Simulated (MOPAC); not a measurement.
# SiBr$_{2}$ClF: frequency calculation (part 1 of 2)

- system: SiBr$_{2}$ClF
- method: AM1, closed shell (MOPAC 23.2.5)

The geometry was optimised with AM1.

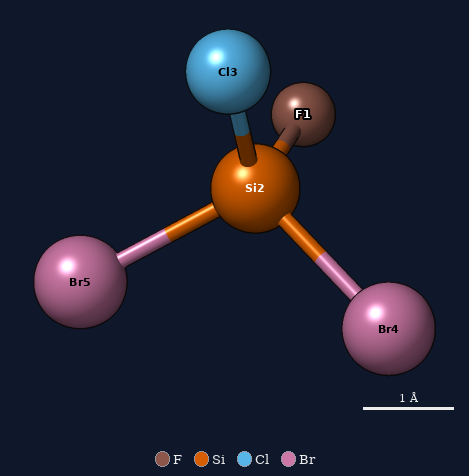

Figure 1. The structure (ball-and-stick view, seen at a tilt; atoms are numbered from 1 in the order of the input). Bond lengths as drawn: Br–Si 2.27 Å, Cl–Si 2.06 Å and F–Si 1.62 Å.

### Results in brief

| quantity | value |
| --- | --- |
| outcome | converged |
| heat of formation | −175.16 kcal/mol |
| basis functions | 20 |
| zero-point energy | 0.007089 hartree |
| wavenumbers, lowest and highest | 88 and 1140 cm⁻¹ |
| hardware | 1 thread of Arm Neoverse N1, 16 GiB of memory available, shared host |
| peak memory | 0.091 GiB |

### Remarks

MOPAC's energies along a path are heats of formation.

### The input (br2clfsi.mop)
```
AM1 FORCE THERMO THREADS=1 AUX(PRECISION=6)
Br2ClFSi

F 0.865435 1 -1.145299 1 1.068299 1
Si 0.069997 1 -0.107303 1 0.116399 1
Cl -1.555676 1 0.640970 1 1.146160 1
Br -0.681071 1 -1.115236 1 -1.767915 1
Br 1.385007 1 1.630458 1 -0.501259 1
```

Launched with:
```bash
mopac br2clfsi.mop
```

### What the program printed
```
MOPAC v23.2.5
AM1 CALCULATION RESULTS

 *  AM1        - The AM1 Hamiltonian to be used
 *  FORCE      - FORCE CALCULATION SPECIFIED
 *  THREADS=1  - MULTI-THREADING NOT USED
 *  AUX        - OUTPUT AUXILIARY INFORMATION
 *  THERMO     - THERMODYNAMIC QUANTITIES TO BE CALCULATED
AM1 FORCE THERMO THREADS=1 AUX(PRECISION=6)
 Br2ClFSi

   ATOM   CHEMICAL          X               Y               Z
  NUMBER   SYMBOL      (ANGSTROMS)     (ANGSTROMS)     (ANGSTROMS)

     1       F          0.86543500  *  -1.14529900  *   1.06829900  *
     2      Si          0.06999700  *  -0.10730300  *   0.11639900  *
     3      Cl         -1.55567600  *   0.64097000  *   1.14616000  *
     4      Br         -0.68107100  *  -1.11523600  *  -1.76791500  *
     5      Br          1.38500700  *   1.63045800  *  -0.50125900  *

          CARTESIAN COORDINATES

    NO.       ATOM           X           Y           Z

     1         F          0.8654     -1.1453      1.0683
     2        Si          0.0700     -0.1073      0.1164
     3        Cl         -1.5557      0.6410      1.1462
     4        Br         -0.6811     -1.1152     -1.7679
     5        Br          1.3850      1.6305     -0.5013

           Empirical Formula: F Si Cl Br2  =     5 atoms

      MOLECULAR POINT GROUP   :   Cs

      RHF CALCULATION, NO. OF DOUBLY OCCUPIED LEVELS = 16

          HEAT OF FORMATION =    -175.163378 KCALS/MOLE

          CARTESIAN COORDINATE DERIVATIVES

   NUMBER  ATOM         X            Y            Z

     1       F      0.010754     0.020604    -0.012131
     2      Si     -0.000012    -0.010453     0.012589
     3      Cl     -0.016693    -0.018343    -0.000843
     4      Br     -0.002318     0.004655    -0.014668
     5      Br      0.008268     0.003537     0.015053

 DIPOLE           X         Y         Z       TOTAL
 POINT-CHG.     0.156    -0.240     0.001     0.286
 HYBRID        -0.849     0.433     0.000     0.953
 SUM           -0.693     0.193     0.001     0.719

          GRADIENT NORM =   0.04605

          MOLECULAR WEIGHT =  242.34

          ROTATIONAL CONSTANTS IN CM(-1)

          A =    0.04433263   B =    0.02648447   C =    0.02067380

           PRINCIPAL MOMENTS OF INERTIA IN UNITS OF 10**(-40)*GRAM-CM**2

          A =      631.4254   B =     1056.9498   C =     1354.0205

          ORIENTATION OF MOLECULE IN FORCE CALCULATION

    NO.       ATOM         X         Y         Z

     1          F      -2.1377    0.4016    0.0001
     2         Si      -0.5202    0.4016    0.0001
     3         Cl       0.1534    2.3534    0.0001
     4         Br       0.3113   -0.6404   -1.8312
     5         Br       0.3118   -0.6405    1.8311

    FIRST DERIVATIVES WILL BE USED IN THE CALCULATION OF SECOND DERIVATIVES

          ESTIMATED TIME TO COMPLETE CALCULATION =        0.23 SECONDS

    FOR POINT-GROUP Cs   THERE ARE   2 UNIQUE SYMMETRY FUNCTIONS.

 STEP:   1 TIME =     0.01 SECS, INTEGRAL =      0.01 TIME LEFT: 172799.98
 STEP:   2 TIME =     0.01 SECS, INTEGRAL =      0.02 TIME LEFT: 172799.98
 STEP:   3 TIME =     0.00 SECS, INTEGRAL =      0.02 TIME LEFT: 172799.98
 STEP:   4 TIME =     0.01 SECS, INTEGRAL =      0.02 TIME LEFT: 172799.97
 STEP:   5 TIME =     0.01 SECS, INTEGRAL =      0.03 TIME LEFT: 172799.96
 STEP:   6 TIME =     0.01 SECS, INTEGRAL =      0.04 TIME LEFT: 172799.95
 STEP:   7 TIME =     0.00 SECS, INTEGRAL =      0.04 TIME LEFT: 172799.95
 STEP:   8 TIME =     0.00 SECS, INTEGRAL =      0.04 TIME LEFT: 172799.95
 STEP:   9 TIME =     0.01 SECS, INTEGRAL =      0.05 TIME LEFT: 172799.95
 STEP:  10 TIME =     0.01 SECS, INTEGRAL =      0.05 TIME LEFT: 172799.94
 STEP:  11 TIME =     0.00 SECS, INTEGRAL =      0.05 TIME LEFT: 172799.94
 STEP:  12 TIME =     0.00 SECS, INTEGRAL =      0.05 TIME LEFT: 172799.94
 STEP:  13                       INTEGRAL =      0.05 TIME LEFT: 172799.94
 STEP:  14                       INTEGRAL =      0.05 TIME LEFT: 172799.94
 STEP:  15                       INTEGRAL =      0.05 TIME LEFT: 172799.94

(To convert to Hartree/Bohr^2, multiply by (10^(-21) x N x a0^2)/(4.184 x 627.51) =  0.0642)

           FORCE MATRIX IN MILLIDYNES/ANGSTROM

                  F  1      Si  2      Cl  3      Br  4      Br  5
 ------------------------------------------------------------------
     F    1   8.910195
    Si    2   8.326808   9.816213
    Cl    3   0.393426   1.339187   1.863758
    Br    4   0.365227   1.480125   0.207617   1.984535
    Br    5   0.365583   1.480255   0.207733   0.175035   1.984535

          HEAT OF FORMATION =    -175.163378 KCALS/MOLE

          ZERO POINT ENERGY       4.448 KCAL/MOL

           NORMAL COORDINATE ANALYSIS (Total motion = 1 Angstrom)

   Root No.       1         2         3         4         5         6         7         8

                 1 A'      1 A"      2 A'      2 A"      3 A'      4 A'      3 A"      5 A'

                  87.9     108.4     157.0     213.2     228.8     320.7     420.5     435.6

           1    0.0572   -0.0000    0.2244    0.0001   -0.0909    0.2573   -0.0000    0.0211
           2   -0.1989    0.0000    0.0475   -0.0000    0.4904    0.0947    0.0000   -0.0415
           3   -0.0000   -0.2299   -0.0000    0.5908    0.0000   -0.0000   -0.0870   -0.0000
           4    0.0579   -0.0000    0.2274   -0.0000   -0.0900    0.2530    0.0001    0.0240
           5   -0.1502    0.0000    0.0799    0.0000   -0.1093   -0.1243   -0.0000    0.5462
           6   -0.0000   -0.0856   -0.0000   -0.0654    0.0000   -0.0000    0.6534    0.0000
           7    0.1024    0.0001   -0.1560    0.0000   -0.1438   -0.1218   -0.0000   -0.0965
           8   -0.1654   -0.0000    0.2465   -0.0000   -0.1014   -0.1911    0.0000   -0.3032
           9   -0.0000    0.4088    0.0000    0.0777    0.0000    0.0000   -0.0248    0.0000
          10   -0.0397   -0.0356   -0.0321    0.0902    0.0585   -0.0480    0.0378    0.0147
          11    0.0867   -0.1241   -0.0744   -0.0616   -0.0166    0.0530   -0.0505   -0.0238
          12   -0.1969   -0.0483   -0.0871   -0.0760   -0.0688    0.0818   -0.0990   -0.0343
          13   -0.0396    0.0356   -0.0320   -0.0902    0.0585   -0.0480   -0.0379    0.0147
          14    0.0867    0.1241   -0.0744    0.0616   -0.0166    0.0530    0.0505   -0.0238
          15    0.1970   -0.0483    0.0871   -0.0760    0.0688   -0.0818   -0.0990    0.0343

   Root No.       9

                 6 A'

                1139.5

           1    0.5934
           2   -0.0000
           3   -0.0001
           4   -0.4026
           5    0.0024
           6    0.0001
           7   -0.0002
           8    0.0012
           9   -0.0000
          10    0.0003
          11   -0.0007
          12   -0.0012
          13    0.0003
          14   -0.0007
          15    0.0012

           MASS-WEIGHTED COORDINATE ANALYSIS (NORMAL COORDINATES)

   Root No.       1         2         3         4         5         6         7         8

                 1 A'      1 A"      2 A'      2 A"      3 A'      4 A'      3 A"      5 A'

                  87.9     108.4     157.0     213.2     228.8     320.7     420.5     435.6

           1    0.0768   -0.0001    0.3478    0.0001   -0.1424    0.4131   -0.0000    0.0261
           2   -0.2671    0.0000    0.0736   -0.0000    0.7686    0.1522    0.0000   -0.0515
           3   -0.0000   -0.3142   -0.0001    0.8228    0.0000   -0.0001   -0.1001   -0.0000
           4    0.0945   -0.0000    0.4285   -0.0000   -0.1715    0.4940    0.0002    0.0362
           5   -0.2452    0.0000    0.1505    0.0000   -0.2083   -0.2428   -0.0000    0.8240
           6   -0.0000   -0.1422   -0.0001   -0.1107    0.0000   -0.0001    0.9138    0.0000
           7    0.1878    0.0001   -0.3302    0.0000   -0.3079   -0.2673   -0.0000   -0.1636
           8   -0.3034   -0.0000    0.5219   -0.0000   -0.2171   -0.4192    0.0000   -0.5140
           9   -0.0000    0.7631    0.0001    0.1479    0.0000    0.0000   -0.0390    0.0000
          10   -0.1093   -0.0997   -0.1019    0.2576    0.1881   -0.1581    0.0893    0.0374
          11    0.2389   -0.3480   -0.2364   -0.1760   -0.0534    0.1745   -0.1190   -0.0605
          12   -0.5424   -0.1354   -0.2769   -0.2171   -0.2211    0.2694   -0.2335   -0.0874
          13   -0.1092    0.0996   -0.1018   -0.2577    0.1881   -0.1582   -0.0893    0.0374
          14    0.2388    0.3480   -0.2364    0.1760   -0.0533    0.1745    0.1191   -0.0605
          15    0.5424   -0.1354    0.2769   -0.2170    0.2211   -0.2693   -0.2335    0.0874

   Root No.       9

                 6 A'

                1139.5

           1    0.7714
           2   -0.0001
           3   -0.0001
           4   -0.6363
           5    0.0037
           6    0.0001
           7   -0.0004
           8    0.0022
           9   -0.0000
          10    0.0007
          11   -0.0018
          12   -0.0033
          13    0.0007
          14   -0.0018
          15    0.0033

          DESCRIPTION OF VIBRATIONS

 VIBRATION          1    1A'         ATOM PAIR     ENERGY CONTRIBUTION    RADIAL
 FREQUENCY            87.87         Si2 -- Br4         +29.2% (135.3%)      3.5%
 TRANSITION DIPOLE   0.8338         Si2 -- Br5         +29.2% (135.3%)      3.5%
 TRAVEL (Ang.)       0.1872         Si2 -- Cl3         +22.7% (119.3%)      5.0%
 REDUCED MASS       21.9039         F 1 -- Si2         +19.0% (109.2%)     39.7%
 EFFECTIVE MASS     75.9035
 FORCE CONSTANT      0.0996

 VIBRATION          2    1A"         ATOM PAIR     ENERGY CONTRIBUTION    RADIAL
 FREQUENCY           108.44         Si2 -- Cl3         +48.8% ( 90.0%)      0.0%
 TRANSITION DIPOLE   0.7212         F 1 -- Si2         +23.4% ( 62.3%)      0.0%
 TRAVEL (Ang.)       0.1985         Si2 -- Br5         +13.9% ( 48.0%)     10.6%
 REDUCED MASS       15.7850         Si2 -- Br4         +13.9% ( 48.0%)     10.6%
 EFFECTIVE MASS     49.6265
 FORCE CONSTANT      0.1094

 VIBRATION          3    2A'         ATOM PAIR     ENERGY CONTRIBUTION    RADIAL
 FREQUENCY           157.00         Si2 -- Br4         +31.6% (207.9%)      8.5%
 TRANSITION DIPOLE   1.6889         Si2 -- Br5         +31.6% (207.9%)      8.5%
 TRAVEL (Ang.)       0.2080         Si2 -- Cl3         +31.4% (207.4%)      1.5%
 REDUCED MASS        9.9227         F 1 -- Si2          +5.5% ( 86.5%)     52.4%
 EFFECTIVE MASS     49.3143
 FORCE CONSTANT      0.1441

 VIBRATION          4    2A"         ATOM PAIR     ENERGY CONTRIBUTION    RADIAL
 FREQUENCY           213.19         F 1 -- Si2         +73.4% ( 78.8%)      0.0%
 TRANSITION DIPOLE   1.4746         Si2 -- Br4         +10.3% ( 29.6%)     62.9%
 TRAVEL (Ang.)       0.1619         Si2 -- Br5         +10.3% ( 29.6%)     62.9%
 REDUCED MASS       12.0625         Si2 -- Cl3          +5.9% ( 22.3%)      0.0%
 EFFECTIVE MASS     35.2553
 FORCE CONSTANT      0.3230

 VIBRATION          5    3A'         ATOM PAIR     ENERGY CONTRIBUTION    RADIAL
 FREQUENCY           228.76         F 1 -- Si2         +33.2% ( 80.9%)      0.1%
 TRANSITION DIPOLE   1.6132         Si2 -- Br5         +23.7% ( 68.5%)     28.4%
 TRAVEL (Ang.)       0.1793         Si2 -- Br4         +23.7% ( 68.5%)     28.4%
 REDUCED MASS        9.1694         Si2 -- Cl3         +19.3% ( 61.7%)     14.9%
 EFFECTIVE MASS     31.5308
 FORCE CONSTANT      0.2827

 VIBRATION          6    4A'         ATOM PAIR     ENERGY CONTRIBUTION    RADIAL
 FREQUENCY           320.72         Si2 -- Cl3         +31.3% (126.0%)     28.2%
 TRANSITION DIPOLE   1.8662         Si2 -- Br4         +31.1% (125.6%)     62.7%
 TRAVEL (Ang.)       0.1613         Si2 -- Br5         +31.1% (125.6%)     62.7%
 REDUCED MASS        8.0768         F 1 -- Si2          +6.6% ( 57.7%)      4.0%
 EFFECTIVE MASS     40.2815
 FORCE CONSTANT      0.4895

 VIBRATION          7    3A"         ATOM PAIR     ENERGY CONTRIBUTION    RADIAL
 FREQUENCY           420.53         Si2 -- Br4         +27.0% ( 91.7%)     77.0%
 TRANSITION DIPOLE   4.7967         Si2 -- Br5         +27.0% ( 91.7%)     77.0%
 TRAVEL (Ang.)       0.0884         F 1 -- Si2         +23.3% ( 85.1%)      0.0%
 REDUCED MASS       20.5289         Si2 -- Cl3         +22.7% ( 83.9%)      0.0%
 EFFECTIVE MASS     34.3744
 FORCE CONSTANT      2.1390

 VIBRATION          8    5A'         ATOM PAIR     ENERGY CONTRIBUTION    RADIAL
 FREQUENCY           435.63         Si2 -- Cl3         +38.1% ( 97.5%)     96.6%
 TRANSITION DIPOLE   5.1880         Si2 -- Br4         +20.9% ( 72.3%)     28.9%
 TRAVEL (Ang.)       0.0983         Si2 -- Br5         +20.9% ( 72.3%)     28.9%
 REDUCED MASS       16.0261         F 1 -- Si2         +20.1% ( 70.9%)      0.0%
 EFFECTIVE MASS     31.1800
 FORCE CONSTANT      1.7919
```

Run time: the MOPAC run behind this (5 atoms in its input) took 0.12 s on one thread of Arm Neoverse N1. The machine was shared, so the time is rough.
